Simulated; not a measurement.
Run report: MgBe₃S, single-point calculation

- system: MgBe₃S (10 atoms in the cell)
- method: DFT, PBE, plane waves, norm-conserving potentials, no spin polarisation

The structure was made by a generator, so it may or may not be a known phase.

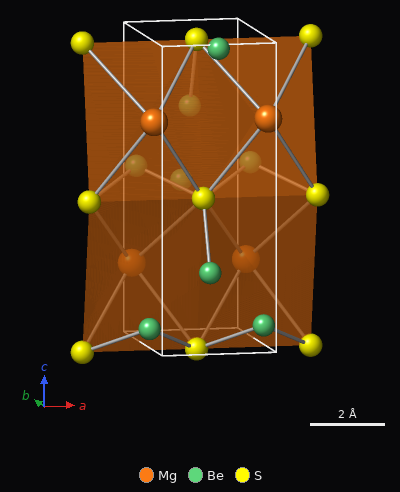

Figure 1. The input geometry (polyhedral view of the cell of the calculation, seen at an oblique angle; polyhedra are completed across the faces of the cell).

### The input
```yaml
crystal:
  lattice:
    - [3.1684665899, 0.0, 0.0]
    - [0.0, 4.8040571178, 0.0]
    - [0.0, 0.0, 8.466289769]
  atoms:
    - { symbol: Mg, position: [0.0, 0.7890636114, 0.2387486766] }
    - { symbol: Mg, position: [0.0, 0.2109363886, 0.7387486766] }
    - { symbol: Be, position: [0.5, 0.0180056059, -0.0142856947] }
    - { symbol: Be, position: [0.5, 0.9819943941, 0.4857143053] }
    - { symbol: Be, position: [0.5, 0.2360401773, 0.2431698613] }
    - { symbol: Be, position: [0.5, 0.7639598227, 0.7431698613] }
    - { symbol: Be, position: [0.0, 0.3259492099, 0.0611625858] }
    - { symbol: Be, position: [0.0, 0.6740507901, 0.5611625858] }
    - { symbol: S, position: [0.5, 0.5891732984, 0.9706414311] }
    - { symbol: S, position: [0.5, 0.4108267016, 0.4706414311] }
basis:
  ecutwfc: "550 eV"
kpoints:
  mp_grid: { grid: [12, 8, 6] }
hamiltonian:
  xc: pbe
  pseudopotentials: { kind: nc, accuracy: standard }
scf:
  occupations: { method: gaussian, width: 0.1 }
output:
  forces: true
  eigenvalues: true
  stress: true
```

Run on 1 thread of Arm Neoverse V2, 256 GiB of memory available, shared host.

Launch command:
```bash
dft run input.yaml --threads 1 --pin off --max-ram 2560MiB --backend cpu --events-out ev --progress --plain --runs-dir out
```

### The program's output
```
Warning: basis.ecutwfc = 550 eV is below the records' recommended 1197.300995 eV, and the density's cutoff is lower with it unless basis.ecutrho_ratio is high enough to keep the records' density cutoff: compare with a run at a higher cutoff
Engine: dft, aarch64-unknown-linux-gnu
Pseudopotentials: kind: nc
Pseudopotential: Mg, nc, valence charge 10, recommended cutoff 1142.878222 eV (normal), Mg.nc.paw (PseudoDojo's, or run here from an input of PseudoDojo's; its table is named by hamiltonian.pseudopotentials.accuracy)
Pseudopotential: Be, nc, valence charge 4, recommended cutoff 1197.300995 eV (normal), Be.nc.paw (PseudoDojo's, or run here from an input of PseudoDojo's; its table is named by hamiltonian.pseudopotentials.accuracy)
Pseudopotential: S, nc, valence charge 6, recommended cutoff 770 eV (normal), S.nc.paw (PseudoDojo's, or run here from an input of PseudoDojo's; its table is named by hamiltonian.pseudopotentials.accuracy)
Functional definition: PBE
  parameter kappa = 0.804
  parameter beta = 0.06672455060314922
  exchange = pbe_x(kappa = kappa, mu = beta*pi^2/3)
  correlation = pbe_c(beta = beta)
Crystal: 10 atoms, lattice volume = 128.870 Å³
Basis set: ecut = 550 eV, 3751 PW (Γ), exchange–correlation on 50×80×144 points (8 copies of the dense FFT grid, shifted against one another)
Bands: 38, of which v1, the nominal top of the filled ones, is band 28 counted from 1 (27 counted from 0)
Symmetry: 4 space group operations
Space group: Pmc21 (ITA 26), of the structure as read, at distance tolerance 5.1e-5 Å
k-points: 140 of 576 (time reversal used)
Non-local potential: Mg, projectors of the file, l = 0: 2, l = 1: 2
Non-local potential: Be, projectors of the file, l = 0: 2, l = 1: 2
Non-local potential: S, projectors of the file, l = 0: 2, l = 1: 2, l = 2: 2
Initial density: superposition of atomic densities (chi_scale 0.1, normalization cell, long waves kept (reshape's long-wave potential 0.02 eV rms))
Initial wavefunctions: pseudopotential atomic-orbital guess
Functional: x = pbe(κ = 0.804, μ = 0.2195149727645171), c = pbe(β = 0.06672455060314922)
SCF iter   1: F=—  HF=-6057.564414 eV  |F-HF|=—  |Δ(HF+E_count)|=         —  Δρ=1.77e-1  dr2=1.28e1  ethr=3.10e-3  ⟨swp⟩=9.2  Hψ=30207  notcnv=0  defer=47
preconditioner: auto → Kerker (q_TF=auto, 2.374 Å⁻¹)  [metal: Δε(μ)=0.015 eV  Ē_g=8.671 eV  σ=0.100 eV  W_gap=0.08  n_scr=22 (ndim 8)  ℏωp=17.3 eV  f_vac=0.000  D(μ)=2.37/eV (n_scr^D=10)]
SCF iter   2: F=—  HF=-6054.935668 eV  |F-HF|=—  |Δ(HF+E_count)|=    2.63e0  Δρ=8.67e-2  dr2=3.78e0  ethr=3.10e-3  ⟨swp⟩=3.0  Hψ=11031  notcnv=0  defer=536
SCF iter   3: F=—  HF=-6053.917119 eV  |F-HF|=—  |Δ(HF+E_count)|=    1.02e0  Δρ=7.62e-3  dr2=1.75e-1  ethr=3.10e-3  ⟨swp⟩=3.0  Hψ=9396  notcnv=0  defer=536
SCF iter   4: F=—  HF=-6053.867406 eV  |F-HF|=—  |Δ(HF+E_count)|=   4.97e-2  Δρ=1.95e-3  dr2=3.22e-3  ethr=3.12e-4  ⟨swp⟩=2.4  Hψ=8069  notcnv=0  defer=501
SCF iter   5: F=—  HF=-6053.867550 eV  |F-HF|=—  |Δ(HF+E_count)|=   1.45e-4  Δρ=3.87e-4  dr2=2.75e-4  ethr=5.75e-6  ⟨swp⟩=2.0  Hψ=6542  notcnv=0  defer=501
SCF iter   6: F=—  HF=-6053.867585 eV  |F-HF|=—  |Δ(HF+E_count)|=   3.51e-5  Δρ=8.52e-5  dr2=1.81e-5  ethr=4.91e-7  ⟨swp⟩=2.0  Hψ=6561  notcnv=0  defer=501
SCF iter   7: F=—  HF=-6053.867837 eV  |F-HF|=—  |Δ(HF+E_count)|=   2.51e-4  Δρ=4.89e-5  dr2=3.72e-6  ethr=3.23e-8  ⟨swp⟩=2.0  Hψ=8827  notcnv=0  defer=501
SCF iter   8: F=—  HF=-6053.867836 eV  |F-HF|=—  |Δ(HF+E_count)|=   7.31e-7  Δρ=1.02e-5  dr2=2.17e-7  ethr=6.65e-9  ⟨swp⟩=2.0  Hψ=6112  notcnv=0  defer=501
SCF iter   9: F=-6053.867836 eV  HF=-6053.867836 eV  |F-HF|=1.24e-9  |Δ(HF+E_count)|=   5.28e-8  Δρ=2.12e-6  dr2=5.97e-9  ethr=1.79e-10  ⟨swp⟩=13.3  Hψ=26877  notcnv=0
SCF 1 converged in 9 iterations: F = -6053.867836 eV  dr2 = 5.97e-9
```

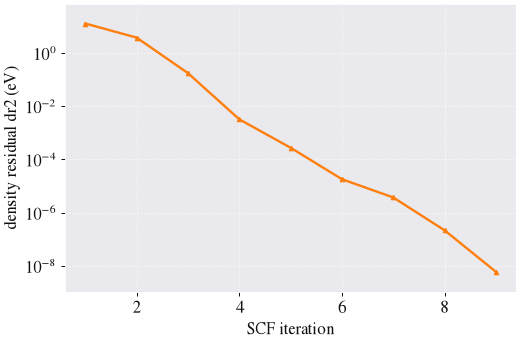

Figure 2. Convergence of the self-consistent field: density residual dr2 against the SCF iteration. The residual falls at every step.

```
SCF converged after 9 iterations
Free energy (F): -6053.867836 eV
Harris-Foulkes:  -6053.867836 eV  (|F-HF|=1.24e-9)
Internal energy: -6053.859730 eV  (E = F + TS)
E sigma→0 (E₀):  -6053.863783 eV
Entropy (-TS):   -0.008106 eV (-0.811 meV/atom)
Fermi energy:    7.692119 eV
--- Per-component energies (eV) ---
  E_band       = -1772.092666
  E_kinetic    = 3325.871142
  E_local      = -4695.171849  (includes V_loc(G=0)·N_el)
  E_nonlocal   = -2217.281478
  E_hartree    = 1514.910410
  E_xc         = -981.577509
  E_vxc        = -1215.330918  (∫ρ·V_xc dr)
  E_ewald      = -3000.610445
  E_smearing   = -0.008106  (= −TS)
  E_closure    = 0.000000  (closes the sum)
  Σ components = -6053.867836   (vs F -6053.867836, Δ=0.00e0)
--- Forces (eV/Å), atoms counted from 1 ---
  atom   1  Mg     0.00000000    -0.05275797     0.02046818
  atom   2  Mg    -0.00000000     0.05275797     0.02046818
  atom   3  Be    -0.00000000    -0.04897679    -0.00860201
  atom   4  Be     0.00000000     0.04897679    -0.00860201
  atom   5  Be     0.00000000    -0.00261597     0.05744659
  atom   6  Be     0.00000000     0.00261597     0.05744659
  atom   7  Be    -0.00000000     0.10628112    -0.02652143
  atom   8  Be     0.00000000    -0.10628112    -0.02652143
  atom   9  S     -0.00000000    -0.02401928    -0.04255412
  atom  10  S      0.00000000     0.02401928    -0.04255412
  max |Σ_I F_I| component: 4.74e-4 eV/Å
--- Stress (GPa, compression-positive) ---
        0.687034      -0.000000       0.000000
       -0.000000       0.307250      -0.000000
        0.000000      -0.000000       1.398812
  P = ⅓ Tr σ = 0.7977 GPa (7.977 kbar)
--- Band table (eV; the first three rows and the last of 140) ---
  k-point 0: bands = ["-92.6538", "-92.6275", "-92.5417", "-92.4274", "-92.1956", "-92.1564", "-72.4138", "-72.4079", "-35.8331", "-35.7392", "-35.6966", "-35.6686", "-35.5422", "-35.5277", "-7.4996", "-7.2926", "-0.5333", "0.7460", "0.9667", "1.4829", "2.1637", "3.3167", "4.5310", "5.0269", "5.2687", "5.3012", "7.0971", "7.8001", "9.0603", "10.0245", "10.8642", "10.8867", "11.6280", "11.8250", "11.9115", "13.0666", "13.6071", "13.8663"]
  k-point 1: bands = ["-92.6582", "-92.6321", "-92.5442", "-92.4861", "-92.1934", "-92.1901", "-72.4135", "-72.4100", "-35.8125", "-35.7882", "-35.7134", "-35.6977", "-35.6075", "-35.5224", "-7.4872", "-7.3086", "-0.4560", "0.6692", "0.9823", "1.3739", "2.2440", "3.1579", "4.7534", "5.0420", "5.2509", "5.4113", "7.1549", "7.6274", "8.6527", "10.6231", "10.7927", "10.9513", "11.6676", "11.6777", "11.7707", "12.8225", "13.6042", "14.0628"]
  k-point 2: bands = ["-92.6120", "-92.5978", "-92.5223", "-92.4527", "-92.1617", "-92.1456", "-72.4113", "-72.4089", "-35.7434", "-35.7145", "-35.6588", "-35.6285", "-35.5696", "-35.5516", "-7.4509", "-7.3475", "-0.2342", "0.4308", "1.0268", "1.2090", "2.4098", "2.8802", "5.0835", "5.2039", "5.2218", "5.6425", "7.0841", "7.2588", "8.5674", "10.0957", "11.1302", "11.3926", "11.6101", "11.6227", "11.9754", "12.8439", "13.6121", "13.8165"]
  k-point 139: bands = ["-92.6776", "-92.6776", "-92.5886", "-92.5886", "-92.2491", "-92.2491", "-72.4136", "-72.4136", "-35.8680", "-35.8680", "-35.7616", "-35.7616", "-35.6716", "-35.6716", "-6.3246", "-6.3246", "0.6979", "0.6979", "0.9066", "0.9066", "2.7235", "2.7235", "3.7910", "3.7910", "5.4387", "5.4387", "6.0884", "6.0884", "8.3331", "8.3331", "8.8066", "8.8066", "10.7045", "10.7045", "11.6572", "11.6572", "13.5785", "13.5785"]
```

### Results in brief

| quantity | value |
| --- | --- |
| outcome | converged |
| space group (tolerance 0.01 Å) | Pmc2₁ (26) |
| electrons treated | 56 |
| free energy | −6053.8678 eV |
| Fermi energy | 7.692 eV |
| gap on the k-point mesh | none (metallic) |
| pressure | 0.80 GPa |
| largest force (length of the vector) | 0.110 eV/Å |
| wall time | 84 s |
| peak memory | 0.7 GiB |

Settings chosen away from the usual ones: hamiltonian.pseudopotentials set to {"kind": "nc", "accuracy": "standard"}; basis.ecutwfc set to 550 eV (from 420). These settings are looser than, or depart from, a standard set-up, so the numbers are not reference values for this system. The program warns: the cutoff is below the recommended one.
